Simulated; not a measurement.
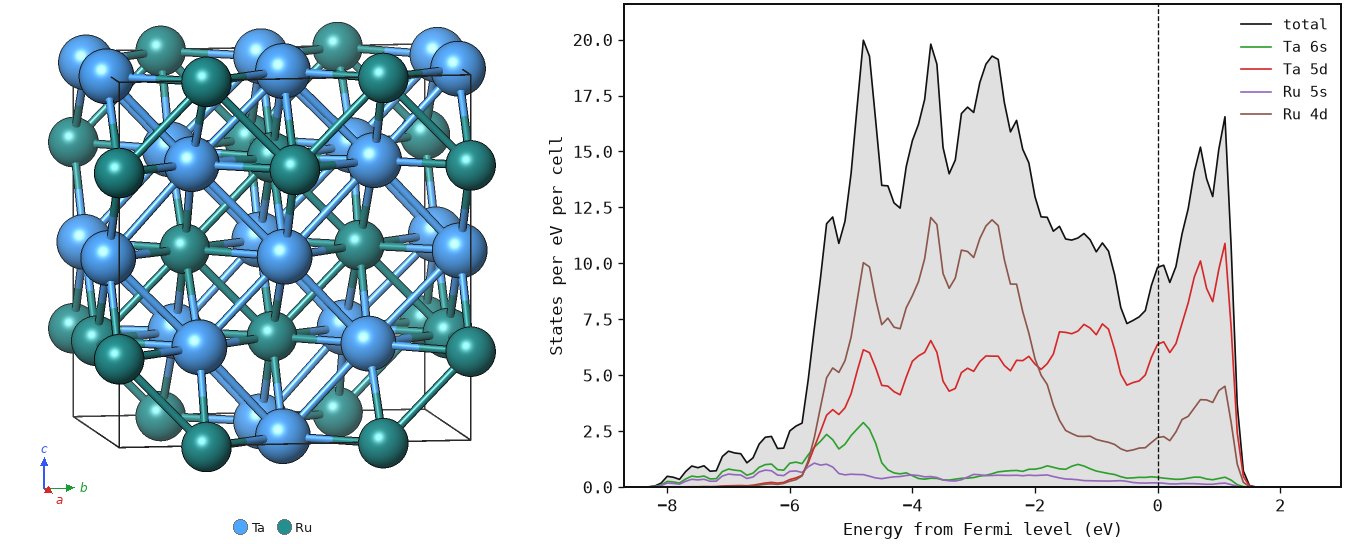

Density of states of Ta8Ru5, space group Cm, 13 atoms in the cell, beside the structure. DFT PBEsol, scalar-relativistic, plane waves, PAW, no spin polarisation, 7×6×6 k mesh, Gaussian smearing of 0.1 eV. Energies are counted from the Fermi level. The partial curves are projected on Löwdin-orthogonalised atomic shells.

It is a metal. The density of states at the Fermi level is about 9.2 per eV and cell (mean within 0.25 eV), or 0.7 per atom. By projected weight, the states within 0.3 eV of the Fermi level are Ta 5d (70 %) and Ru 4d (25 %).

Spin-orbit coupling is left out, which matters for Ta.

Run time: the PBEsol single point behind this took 1.8 min on 4 threads of Intel Xeon Platinum 8488C (Sapphire Rapids). Shared host; development build.
